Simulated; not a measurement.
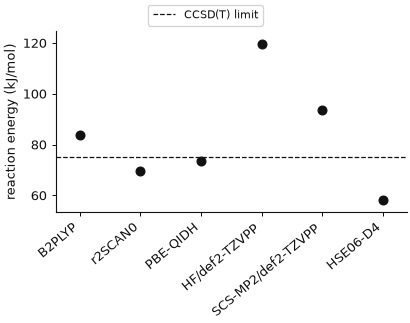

Electronic reaction energy of GaSiH₄SOCl (S[SiH](Cl)[O][GaH2]) + SiNH₅S (N[SiH2]S) → GaSiNH₆S (N[SiH](S)[GaH2]) + SiH₃SOCl (O[SiH](S)Cl) (SMILES in brackets) at several levels (functionals in def2-TZVPP unless a basis is named), isolated molecules at PBE0-D4 triple-zeta geometries, minima by their frequencies, no zero-point or thermal terms. The line is frozen-core CCSD(T) at the basis limit (MP2 extrapolated from triple and quadruple zeta, plus CCSD(T) less MP2 in a smaller set). B2PLYP and PBE-QIDH hold a correlation term that converges slowly with the basis, so part of the distance to the limit is basis error. No dispersion term is added to B2PLYP, r2SCAN0 and PBE-QIDH. The distance of SCS-MP2/def2-TZVPP to the limit includes basis error. The limit lies 5.0 kJ/mol from CCSD(T)/def2-TZVPP, so the line itself is uncertain by a part of that.

**Which level comes closest to the line (CCSD(T) limit), and which misses most?**

Closest PBE-QIDH (73.4 kJ/mol), against 75.3 kJ/mol; farthest HF/def2-TZVPP (119.7 kJ/mol).

**Give the values.**

| level | kJ/mol | less CCSD(T) limit |
| --- | --- | --- |
| B2PLYP | 83.6 | 8.3 |
| r2SCAN0 | 69.5 | −5.8 |
| PBE-QIDH | 73.4 | −1.9 |
| HF/def2-TZVPP | 119.7 | 44.4 |
| SCS-MP2/def2-TZVPP | 93.4 | 18.1 |
| HSE06-D4 | 58.2 | −17.1 |
| CCSD(T) limit | 75.3 | 0.0 |

Caveats: no scalar relativity up to krypton; outer-core shells are correlated without core-valence functions, which makes the correlated values less sure; one conformer of each flexible molecule.
